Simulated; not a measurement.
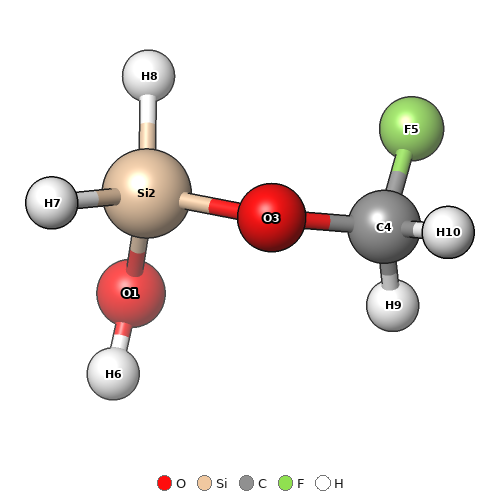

The system is CH₅FO₂Si, SMILES O[SiH2]OCF; the picture shows the reference structure. Coordinates scanned: (1) dihedral O1–Si2–O3–C4; (2) dihedral Si2–O3–C4–F5. Nothing is relaxed (all other coordinates rigid). Grid: 18 × 18 points. Points are written as (first, second). Energies: kcal/mol, counted from the lowest grid point. Level of theory: RKS PBE0-D4/def2-SVP.

Its coordinates:

```json
{"atom": "O", "x (Å)": "-1.9363", "y (Å)": "-0.1787", "z (Å)": "-0.0205"}
{"atom": "Si", "x (Å)": "-0.7281", "y (Å)": "0.9568", "z (Å)": "-0.0462"}
{"atom": "O", "x (Å)": "0.7220", "y (Å)": "0.3096", "z (Å)": "0.4920"}
{"atom": "C", "x (Å)": "1.3310", "y (Å)": "-0.8125", "z (Å)": "-0.0063"}
{"atom": "F", "x (Å)": "1.5184", "y (Å)": "-0.7060", "z (Å)": "-1.3555"}
{"atom": "H", "x (Å)": "-2.2511", "y (Å)": "-0.4679", "z (Å)": "0.8408"}
{"atom": "H", "x (Å)": "-0.9736", "y (Å)": "2.0687", "z (Å)": "0.9093"}
{"atom": "H", "x (Å)": "-0.6378", "y (Å)": "1.4131", "z (Å)": "-1.4520"}
{"atom": "H", "x (Å)": "0.7197", "y (Å)": "-1.7182", "z (Å)": "0.1684"}
{"atom": "H", "x (Å)": "2.3189", "y (Å)": "-0.9158", "z (Å)": "0.4732"}
```

Range: dihedral O1–Si2–O3–C4 from −180 to 160°; dihedral Si2–O3–C4–F5 from −180 to 160°.

Question: Predict the map.

Answer: The lowest grid point is at (−80°, 60°). Higher local minima lie near (60°, 60°) (0.05 kcal/mol above the lowest at that grid point); (80°, −60°) (0.52 kcal/mol above the lowest at that grid point); (−20°, −40°) (0.64 kcal/mol above the lowest at that grid point). The highest grid point, (0°, 0°), lies 7.26 kcal/mol above the lowest. On the interpolated surface the easiest way out of the lowest well to the well at about (−20°, −45°) passes a barrier of about 0.96 kcal/mol, counted from the interpolated bottom of the well. Round the minimum the valley is somewhat tilted: raising dihedral O1–Si2–O3–C4 shifts the best value of dihedral Si2–O3–C4–F5 downwards (coupling k₁₂/√(k₁₁k₂₂) about 0.5).

```tsv
dihedral Si2–O3–C4–F5 ↓, dihedral O1–Si2–O3–C4 →	−160	−120	−80	−40	0	40	80	120	160
140	3.65	3.57	4.43	4.71	4.28	2.83	1.85	3.69	4.73
100	2.78	1.48	1.90	3.36	2.68	1.14	0.78	1.57	3.06
60	2.55	1.14	0.00	2.39	2.63	0.23	0.37	0.96	1.72
20	3.67	3.94	0.86	2.55	6.34	1.50	0.96	2.70	2.27
−20	2.60	4.62	3.13	0.80	4.78	3.54	0.75	3.10	3.19
−60	1.65	2.23	3.07	1.73	0.65	1.23	0.52	1.95	2.99
−100	3.04	2.22	3.28	3.69	2.05	1.22	1.14	2.32	3.71
−140	5.01	4.18	3.85	5.27	4.50	2.25	2.63	3.61	4.49
−180	4.82	5.19	4.83	5.39	5.50	3.15	2.81	4.66	4.97
```

The table holds every second grid line.

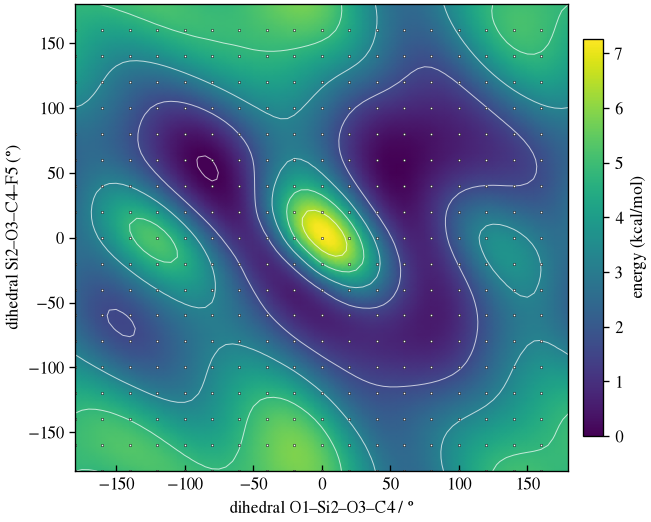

Drawn: a smooth colour map with a few white contour lines, dots at the grid points. Between grid points the surface is interpolated.

Time for the 324 points that were run: 25 min on 1 thread of Arm Neoverse V2, on a shared host.
